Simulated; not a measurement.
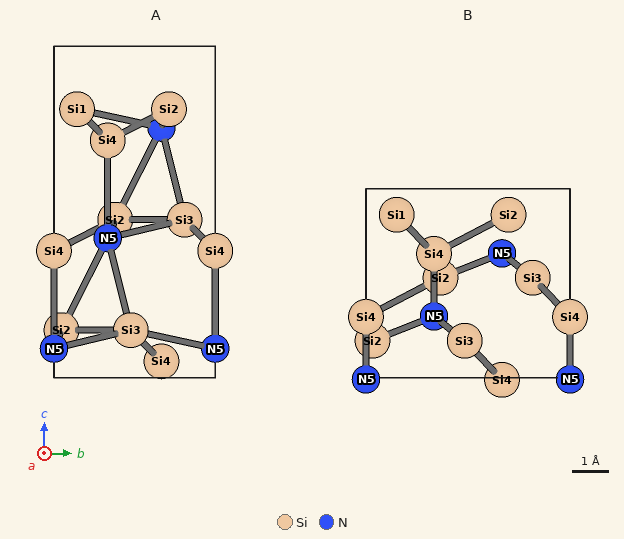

Two geometries of a crystal of Si₄N (a generated structure, set up in R3m) (coarse preliminary run), drawn at one scale. One is the start of a relaxation, the other its converged end. The picture is a ball-and-stick view of the conventional cell (3 times the calculation's cell), seen along the a axis. Lengths and directions refer to the drawn axes.

Method: DFT PBE, scalar-relativistic, plane waves, PAW. (plane-wave cutoff 420 eV; k-point mesh 6 × 6 × 6; occupations gaussian; smearing width 0.1 eV; no spin polarisation; cell and atoms relaxed; force threshold 0.04 eV/Å; at most 70 steps)

Which geometry has the lower energy?

Structure B is the relaxed one. Over 20 accepted moves (23 points after the start) the energy falls by 1854 meV per atom. The largest force component goes from 10 to 0.0084 eV/Å. Pressure: 26.76 GPa at the start and 0.08 GPa at the end. The line search rejected the trial step at point 4 of the run, counted from 0. At 2 points the geometry stayed and the basis and grid were re-selected for the new cell (energy shift of 42.6 meV per atom at most each time). The largest move relative to the cell is that of N5, 0.52 Å along −c. By element the largest moves are N 0.52 Å, Si 0.32 Å. Cell: a = b 5.292 → 6.697 Å (+26.5 %), c 9.421 → 5.372 Å (−43.0 %). Volume −8.7 %. Some distances before and after: Si1–Si4 5.551 → 3.026 Å, Si1–N5 2.928 → 1.880 Å, Si4–N5 2.776 → 1.778 Å, Si1–Si2 3.512 → 2.655 Å. The space group stays R3m (No. 160).

Run time: the PBE cell relaxation behind this (5 atoms in its input) took 2.5 min of wall time on one thread of Intel Xeon at 2.7 GHz, with a peak memory of 0.39 GiB. Launch command: `dft run input.yaml --threads 1 --pin off --max-ram 2560MiB --backend cpu --events-out ev --progress --plain --runs-dir out`. The host was shared, and the program was a development build.
